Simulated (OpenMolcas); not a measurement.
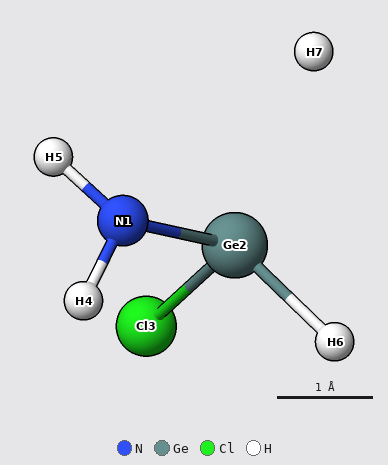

The structure (ball-and-stick view, seen at a tilt; atoms are numbered from 1 in the order of the input). Sticks mark near contacts. Bond lengths as drawn: Cl–Ge 2.18 Å, Ge–H 1.53 Å, Ge–N 1.82 Å and H–N 1.01 Å.

**Single-point calculation of GeNH4Cl (part 1 of 3)**

GeNH4Cl, computed with CASSCF/cc-pVDZ (OpenMolcas 26.06).

A bond length was changed on purpose from its optimised value.

Input
```
>>> EXPORT MOLCAS_PRINT=2

&gateway
 baslib
 $CurrDir
 coord
 struct.xyz
 basis
 cc-pVDZ
 group
 NoSym

&seward

&rasscf
 fileorb
 $CurrDir/step1.ScfOrb
 spin
 1
 nactel
 10 0 0
 inactive
 25
 ras2
 10
 orblisting
 Few
```

File struct.xyz
```
7

N     -1.443071     0.486499    -0.320787
Ge    -0.070271    -0.025701     0.755113
Cl    -0.255671    -2.083601     1.436413
H     -2.351071     0.497799     0.122313
H     -1.509071    -0.014301    -1.195787
H     -0.090871     0.835899     2.019113
H      1.880200     0.061300    -0.450600
```

Machine: 1 thread of Arm Neoverse V2, 112 GiB of memory available, shared host.

Command:
```bash
export MOLCAS_MEM=1860
pymolcas step2.inp > step2.log
```

The program's output
```
--- Start Module: gateway ---

                                              &GATEWAY

                       available to each process: 1.9 GB of memory, 1 thread

 Basis Set     1 Label: N.CC-PVDZ
 Basis set is read from library:.
 basistype.tbl is not found

 Basis Set     2 Label: GE.CC-PVDZ
 Basis set is read from library:.
 basistype.tbl is not found

 Basis Set     3 Label: CL.CC-PVDZ
 Basis set is read from library:.
 basistype.tbl is not found

 Basis Set     4 Label: H.CC-PVDZ
 Basis set is read from library:.
 basistype.tbl is not found

++    Symmetry information:
      ---------------------

                    Character Table for C1

                             E
                    a        1  x, y, xy, Rz, z, xz, Ry, yz, Rx, I
--

++    Basis set information:
      ----------------------

      Basis set label: N.CC-PVDZ.........

      Electronic valence basis set:
      ------------------
      Associated Effective Charge   7.000000 au
      Associated Actual Charge      7.000000 au
      Nuclear Model: Point charge

      Shell  nPrim  nBasis  Cartesian Spherical Contaminant
         s       9       3        X
         p       4       2        X
         d       1       1                 X

      Basis set label: GE.CC-PVDZ.........

      Electronic valence basis set:
      ------------------
      Associated Effective Charge  32.000000 au
      Associated Actual Charge     32.000000 au
      Nuclear Model: Point charge

      Shell  nPrim  nBasis  Cartesian Spherical Contaminant
         s      14       5        X
         p      11       4        X
         d       6       2                 X

      Basis set label: CL.CC-PVDZ.........

      Electronic valence basis set:
      ------------------
      Associated Effective Charge  17.000000 au
      Associated Actual Charge     17.000000 au
      Nuclear Model: Point charge

      Shell  nPrim  nBasis  Cartesian Spherical Contaminant
         s      12       4        X
         p       8       3        X
         d       1       1                 X

      Basis set label: H.CC-PVDZ.........

      Electronic valence basis set:
      ------------------
      Associated Effective Charge   1.000000 au
      Associated Actual Charge      1.000000 au
      Nuclear Model: Point charge

      Shell  nPrim  nBasis  Cartesian Spherical Contaminant
         s       4       2        X
         p       1       1        X
--

++    Molecular structure info:
      -------------------------

                    ************************************************
                    **** Cartesian Coordinates / bohr, angstrom ****
                    ************************************************

     Center  Label                x              y              z                     x              y              z
        1      N1              -2.727009       0.919350      -0.606200             -1.443071       0.486499      -0.320787
        2      GE2             -0.132793      -0.048568       1.426957             -0.070271      -0.025701       0.755113
        3      CL3             -0.483148      -3.937435       2.714427             -0.255671      -2.083601       1.436413
        4      H4              -4.442880       0.940704       0.231138             -2.351071       0.497799       0.122313
        5      H5              -2.851731      -0.027025      -2.259710             -1.509071      -0.014301      -1.195787
        6      H6              -0.171721       1.579620       3.815571             -0.090871       0.835899       2.019113
        7      H7               3.553063       0.115840      -0.851511              1.880200       0.061300      -0.450600

                    ***************************************
                    *    InterNuclear Distances / bohr    *
                    ***************************************

               1 N1            2 GE2           3 CL3           4 H4            5 H5            6 H6
    1 N1       0.000000
    2 GE2      3.435192        0.000000
    3 CL3      6.296811        4.111401        0.000000
    4 H4       1.909399        4.580993        6.755919        0.000000
    5 H5       1.909261        4.580895        6.756000        3.110077        0.000000
    6 H6       5.149515        2.891018        5.634483        5.612412        6.831749        0.000000
    7 H7       6.336017        4.336355        6.740620        8.110958        6.559331        6.148034

               7 H7
    7 H7       0.000000

                    *******************************************
                    *    InterNuclear Distances / angstrom    *
                    *******************************************

               1 N1            2 GE2           3 CL3           4 H4            5 H5            6 H6
    1 N1       0.000000
    2 GE2      1.817825        0.000000
    3 CL3      3.332129        2.175660        0.000000
    4 H4       1.010410        2.424157        3.575078        0.000000
    5 H5       1.010337        2.424105        3.575121        1.645782        0.000000
    6 H6       2.725006        1.529861        2.981640        2.969961        3.615206        0.000000
    7 H7       3.352876        2.294700        3.566982        4.292134        3.471048        3.253399

               7 H7
    7 H7       0.000000

                    **************************************
                    *    Valence Bond Angles / degree    *
                    **************************************
                          Atom centers                 Phi
                      4 H4       1 N1       5 H5       109.06
--

            Nuclear Potential Energy            270.29281116 au

--- Stop Module: gateway /rc=_RC_ALL_IS_WELL_ ---

--- Start Module: seward ---

                                              &SEWARD

                       available to each process: 1.9 GB of memory, 1 thread

               SEWARD will generate:
                  Multipole Moment integrals up to order  2
                  Kinetic Energy integrals
                  Nuclear Attraction integrals (point charge)
                  One-Electron Hamiltonian integrals
                  Velocity integrals
                  Orbital angular momentum around ( -0.5424  -0.9909   1.5195 )
                  Velocity quadrupole around ( -0.5424  -0.9909   1.5195 )
                  Two-Electron Repulsion integrals

                   Integrals are discarded if absolute value <: 1.00E-14
                   Integral cutoff threshold is set to       <: 1.00E-16

            Nuclear Potential Energy            270.29281116 au

      Basis set specifications :
      Symmetry species         a
      Basis functions           79

--- Stop Module: seward /rc=_RC_ALL_IS_WELL_ ---
--- Module seward spent 1 second ---

--- Start Module: rasscf ---

                                              &RASSCF

                       available to each process: 1.9 GB of memory, 1 thread

      Header of the ONEINT file:
      --------------------------

      OrdInt status: non-squared

      Cartesian coordinates in angstrom:
      -----------------------------------------------------
      No.  Label        X            Y            Z
      -----------------------------------------------------
       1   N1        -1.44307100   0.48649900  -0.32078700
       2   GE2       -0.07027100  -0.02570100   0.75511300
       3   CL3       -0.25567100  -2.08360100   1.43641300
       4   H4        -2.35107100   0.49779900   0.12231300
       5   H5        -1.50907100  -0.01430100  -1.19578700
       6   H6        -0.09087100   0.83589900   2.01911300
       7   H7         1.88020000   0.06130000  -0.45060000
      -----------------------------------------------------
      Nuclear repulsion energy =  270.29281116

++    Wave function specifications:
      -----------------------------

      Number of closed shell electrons          50
      Number of electrons in active shells      10
      Max number of holes in RAS1 space          0
      Max nr of electrons in RAS3 space          0
      Number of inactive orbitals               25
      Number of active orbitals                 10
      Number of secondary orbitals              44
      Spin quantum number                      0.0
      State symmetry                             1
--

++    Orbital specifications:
      -----------------------

      Symmetry species                           1
                                                 a
      Frozen orbitals                            0
      Inactive orbitals                         25
      Active orbitals                           10
      RAS1 orbitals                              0
      RAS2 orbitals                             10
      RAS3 orbitals                              0
      Secondary orbitals                        44
      Deleted orbitals                           0
      Number of basis functions                 79
--

++    CI expansion specifications:
      ----------------------------

      Number of CSFs                         19404
      Number of spin combinations            31878
      Number of determinants                 63504
      Number of root(s) required                 1
      Root chosen for geometry opt.              1
      CI root used                               1

      highest root included in the CI            1
      max. size of the explicit Hamiltonian    200
--

++    Optimization specifications:
      ----------------------------

      RASSCF algorithm: Conventional
      Maximum number of macro iterations       200
      Maximum number of SX iterations          100
      Threshold for RASSCF energy            1.000E-08
      Threshold for max MO rotation          1.000E-01
      Threshold for max BLB element          1.000E-04
      Level shift parameter                  5.000E-01
      Make Quasi-Newton update
--

      The MO-coefficients are taken from the file:
      step1.ScfOrb
      Title: SCF orbitals

      Total molecular charge    0.00

      ************************************************************************************************************************
      *                                            Wave function control section                                             *
      ************************************************************************************************************************

                                         RASSCF iterations: Energy and convergence statistics
                                         ----------------------------------------------------

          iter iter root      energy       change     param      element    value   shift minimum  type update hh:mm:ss
 Nr of preliminary CI iterations:   4
      Total energies have been shifted. Add                -2000.00 au
        1   1   35    1  -591.61627670    0.00E+00   2.90E-01*  31  46 1  1.72E-02*  0.00   0.00    SX    NO    0:00:00
        2   4   30    1  -591.64502398   -2.87E-02* -3.18E-01*  30  45 1  9.85E-03*  0.00   0.00    SX    NO    0:00:00
        3   4   30    1  -591.65817298   -1.31E-02*  2.37E-01*  21  32 1  4.11E-03*  0.00   0.00    SX    NO    0:00:00
        4   4   13    1  -591.66504906   -6.88E-03*  1.16E-01*  22  33 1  2.73E-03*  0.00   0.00    SX    NO    0:00:00
        5   4   12    1  -591.66927245   -4.22E-03* -1.68E-01*  23  28 1 -2.46E-03*  0.00   2.50    QN   YES    0:00:00
        6   4   16    1  -591.67380864   -4.54E-03* -1.51E-01*  23  34 1 -3.32E-03*  0.00   1.83    QN   YES    0:00:00
        7   4   15    1  -591.67664759   -2.84E-03* -1.01E-01*  23  34 1 -5.47E-03*  0.00   1.55    QN   YES    0:00:00
        8   4   14    1  -591.67849055   -1.84E-03* -7.59E-02   23  34 1 -4.98E-03*  0.00   1.87    QN   YES    0:00:00
        9   4   14    1  -591.68063294   -2.14E-03*  7.05E-02   23  34 1 -2.54E-03*  0.00   2.16    QN   YES    0:00:00
       10   4   14    1  -591.68278398   -2.15E-03*  4.72E-02   22  35 1  1.89E-03*  0.00   1.98    LS   YES    0:00:00
       11   3   13    1  -591.68347674   -6.93E-04*  4.04E-02   23  34 1  2.30E-03*  0.00   1.52    QN   YES    0:00:00
       12   4   12    1  -591.68423174   -7.55E-04*  2.56E-02   23  34 1  2.14E-03*  0.00   1.75    LS   YES    0:00:00
       13   3   12    1  -591.68440384   -1.72E-04* -1.32E-02   23  34 1  2.05E-03*  0.00   1.21    QN   YES    0:00:00
       14   4   11    1  -591.68455605   -1.52E-04* -1.67E-02   23  34 1  7.28E-04*  0.00   2.44    LS   YES    0:00:00
       15   4   11    1  -591.68463865   -8.26E-05* -1.11E-02   23  34 1 -9.18E-04*  0.00   1.17    QN   YES    0:00:00
       16   4   11    1  -591.68469767   -5.90E-05* -1.14E-02   23  34 1 -6.34E-04*  0.00   2.12    LS   YES    0:00:00
       17   4   11    1  -591.68472065   -2.30E-05*  5.49E-03   29  55 1 -6.10E-04*  0.00   1.10    QN   YES    0:00:00
       18   4   10    1  -591.68473777   -1.71E-05*  6.70E-03   29  51 1 -2.25E-04*  0.00   2.28    LS   YES    0:00:00
       19   4   10    1  -591.68474581   -8.04E-06*  5.14E-03   23  34 1  5.37E-04*  0.00   1.07    QN   YES    0:00:00
       20   4   10    1  -591.68475404   -8.22E-06*  7.39E-03   29  55 1  3.41E-04*  0.00   2.50    LS   YES    0:00:00
       21   4   10    1  -591.68475940   -5.36E-06*  4.39E-03   27  60 1 -3.77E-04*  0.00   1.20    QN   YES    0:00:00
       22   4   10    1  -591.68476336   -3.95E-06*  3.73E-03   27  60 1 -1.51E-04*  0.00   1.70    QN   YES    0:00:00
       23   4    9    1  -591.68476539   -2.03E-06*  2.30E-03   28  56 1 -6.33E-05   0.00   1.34    QN   YES    0:00:00
       24   4    9    1  -591.68476618   -7.94E-07* -4.76E-03   27  60 1  8.65E-05   0.00   2.27    QN   YES    0:00:00
       25   5    9    1  -591.68476734   -1.16E-06* -5.54E-03   27  60 1  8.92E-05   0.00   1.69    QN   YES    0:00:00
       26   4    9    1  -591.68476840   -1.06E-06* -8.19E-03   27  56 1  9.60E-05   0.00   2.05    QN   YES    0:00:00
       27   5    9    1  -591.68476971   -1.32E-06* -9.66E-03   28  56 1  7.63E-05   0.00   1.88    QN   YES    0:00:00
       28   5    9    1  -591.68477114   -1.43E-06* -1.33E-02   27  60 1 -6.69E-05   0.00   2.10    QN   YES    0:00:00
       29   5    9    1  -591.68477305   -1.92E-06* -1.92E-02   29  51 1  1.14E-04*  0.00   2.14    QN   YES    0:00:00
       30   5   10    1  -591.68477578   -2.72E-06* -2.72E-02   23  34 1 -1.38E-04*  0.00   2.11    QN   YES    0:00:00
       31   5   10    1  -591.68477959   -3.82E-06*  3.26E-02   23  34 1 -1.88E-04*  0.00   1.86    QN   YES    0:00:00
       32   5   10    1  -591.68478445   -4.86E-06*  3.28E-02   28  56 1 -1.96E-04*  0.00   1.69    QN   YES    0:00:00
       33   5   10    1  -591.68479088   -6.43E-06* -3.16E-02   23  32 1 -1.64E-04*  0.00   1.76    QN   YES    0:00:00
       34   5   10    1  -591.68480018   -9.30E-06* -3.39E-02   29  51 1 -1.69E-04*  0.00   1.87    QN   YES    0:00:00
       35   5   10    1  -591.68481190   -1.17E-05* -3.58E-02   29  51 1 -2.44E-04*  0.00   2.00    QN   YES    0:00:00
       36   5   10    1  -591.68482586   -1.40E-05* -4.31E-02   29  56 1 -3.14E-04*  0.00   1.93    QN   YES    0:00:00
       37   5   10    1  -591.68483833   -1.25E-05* -2.76E-02   28  56 1  2.78E-04*  0.00   1.63    QN   YES    0:00:00
       38   5   10    1  -591.68483314    5.19E-06* -1.05E-02   22  33 1  5.75E-04*  0.00   0.43    LS   YES    0:00:00
       39   5   10    1  -591.68484332   -1.02E-05* -4.92E-02   22  33 1  3.69E-04*  0.00   1.51    QN   YES    0:00:00
       40   5   10    1  -591.68485494   -1.16E-05* -1.66E-02   23  32 1  1.61E-04*  0.00   1.18    QN   YES    0:00:00
       41   4   10    1  -591.68486180   -6.86E-06* -2.96E-02   29  51 1  1.37E-04*  0.00   2.13    QN   YES    0:00:00
       42   5   10    1  -591.68487091   -9.11E-06* -3.36E-02   22  33 1 -2.29E-04*  0.00   2.01    QN   YES    0:00:00
       43   5   10    1  -591.68487882   -7.91E-06* -5.04E-02   29  60 1 -2.80E-04*  0.00   2.17    QN   YES    0:00:00
       44   5   10    1  -591.68488504   -6.21E-06* -2.46E-02   22  33 1 -3.89E-04*  0.00   1.17    QN   YES    0:00:00
       45   5   10    1  -591.68488756   -2.52E-06* -2.25E-02   29  51 1 -1.43E-04*  0.00   0.61    QN   YES    0:00:00
       46   5    9    1  -591.68489158   -4.02E-06* -9.14E-03   22  35 1  1.32E-04*  0.00   1.04    QN   YES    0:00:00
       47   4    9    1  -591.68489276   -1.18E-06* -7.03E-03   22  33 1  6.43E-05   0.00   0.83    QN   YES    0:00:00
       48   4    9    1  -591.68489367   -9.14E-07* -1.53E-02   22  35 1 -4.42E-05   0.00   1.64    QN   YES    0:00:00
       49   5    9    1  -591.68489442   -7.52E-07* -1.27E-02   21  32 1  4.49E-05   0.00   1.66    QN   YES    0:00:00
       50   5    9    1  -591.68489504   -6.16E-07* -1.33E-02   29  38 1  3.43E-05   0.00   1.98    QN   YES    0:00:00
       51   5    8    1  -591.68489561   -5.72E-07* -9.79E-03   22  35 1  3.75E-05   0.00   1.75    QN   YES    0:00:00
       52   5    8    1  -591.68489596   -3.51E-07* -2.83E-03   21  32 1 -3.40E-05   0.00   1.53    QN   YES    0:00:00
       53   4    8    1  -591.68489615   -1.91E-07* -3.38E-03   21  32 1 -4.01E-05   0.00   1.31    QN   YES    0:00:00
       54   4    8    1  -591.68489624   -9.35E-08* -3.34E-03   21  32 1 -2.56E-05   0.00   1.13    QN   YES    0:00:00
       55   4    7    1  -591.68489628   -4.07E-08*  4.55E-04   22  33 1  8.97E-06   0.00   1.06    QN   YES    0:00:00
       56   3    7    1  -591.68489630   -1.20E-08*  1.18E-04   22  33 1 -4.36E-06   0.00   1.16    QN   YES    0:00:00
       57   1    6    1  -591.68489630   -2.86E-09  -6.54E-04   21  32 1  4.56E-06   0.00   1.06    QN   YES    0:00:00
      Convergence after 57 iterations
       58   3    6    1  -591.68489630   -1.27E-09  -6.54E-04   22  33 1 -4.43E-06   0.00   1.06    QN   YES    0:00:00

      ************************************************************************************************************************
                                                      Wave function printout:
                       occupation of active orbitals, and spin coupling of open shells (u,d: Spin up or down)
      ************************************************************************************************************************

      Note: transformation to natural orbitals
      has been made, which may change the order of the CSFs.
```

Run time: the OpenMolcas run behind this (7 atoms in its input) took 28 s of wall time on one thread of Arm Neoverse V2. The machine was shared with other jobs, which can slow a run.
